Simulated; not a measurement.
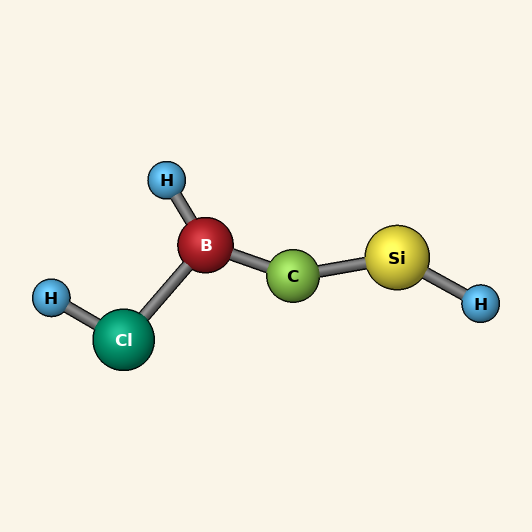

Simulated data, not a measurement (program: the program).

Ball-and-stick drawing of a structure. Every bond is drawn as one stick, whatever its order.

State: charge +1, singlet.

Question: Which formula does it have?

Answer: CH₃BClSi⁺, 7 atoms: 1 carbon, 3 hydrogen, 1 boron, 1 chlorine and 1 silicon.

Question: How many atoms are distinct by symmetry?

Answer: 7: 1 B, 1 C, 1 Si, 1 Cl, 1 H, 1 H, 1 H.

Question: Which point group does it belong to?

Answer: Cs.

Question: How many bonds of each kind are drawn?

Answer: 1 C–B, 1 C–Si, 1 Cl–H, 1 B–Cl, 1 Si–H, 1 B–H. Sticks follow a distance rule.

The PBE0-D4/def2-TZVP run behind this (7 atoms in its input) took 20 s of wall time on 2 threads of Arm Neoverse V2. The host was shared with other jobs. The program was a development build.
